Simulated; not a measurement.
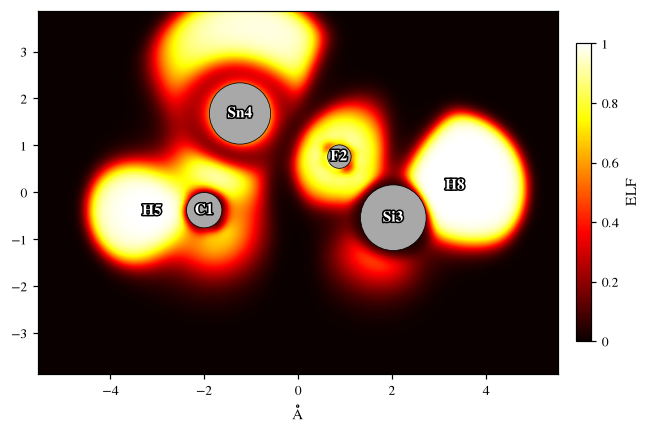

Figure. CH6FSiSn (charge +1). Electron localisation function on the plane of atoms Sn4, C1 and H5. Grey discs cover the atomic cores.

Geometry: BLYP-D3(BJ)/def2-SVP; core potentials replace the inner electrons of Sn.

Method: isolated molecule in a Gaussian basis; Kohn-Sham density functional theory, functional PBE0.

```yaml
atoms:
  - { symbol: C, position_ang: [1.5318, 1.6237, -0.1074] }
  - { symbol: F, position_ang: [0.4522, -0.8874, -1.5664] }
  - { symbol: Si, position_ang: [-1.1217, -1.2941, -0.9549] }
  - { symbol: Sn, position_ang: [2.3908, 0.3604, -1.6860] }
  - { symbol: H, position_ang: [2.2226, 2.4449, 0.1727] }
  - { symbol: H, position_ang: [0.5737, 2.0654, -0.4587] }
  - { symbol: H, position_ang: [-0.8932, -1.5025, 0.5003] }
  - { symbol: H, position_ang: [-1.4916, -2.5201, -1.7070] }
  - { symbol: H, position_ang: [1.3214, 1.0084, 0.7945] }
  - { symbol: H, position_ang: [-1.9454, -0.0963, -1.2708] }
```

What does the map show?

The section cuts through C, F, Si, Sn and H sites. Si–F (1.74 Å): the ELF peaks at about 0.85 in the valence shell of F, 0.6 Å from its nucleus, and is about 0.55 at the midpoint. C–Sn (2.20 Å): the ELF peaks at about 0.90 in the valence shell of C, 0.7 Å from its nucleus, and drops to about 0.20 between the two atoms. Sn–F (2.31 Å): the ELF is about 0.10 at the midpoint. C–H (1.11 Å): the ELF climbs to about 1 towards the hydrogen, as it does in any bond to H: an ordinary covalent bond to hydrogen. Si–H (1.49 Å): the ELF climbs to about 1 towards the hydrogen.

Run time: the run behind this (10 atoms in its input) needed 4.8 s of wall time on 2 threads of Intel Xeon 6975P-C (Granite Rapids). Command: `dft run input.yaml --threads 2 --pin off --max-ram 4350MiB --events-out events.jsonl --progress --plain --runs-dir runs`. The host was shared, and the program was a development build.
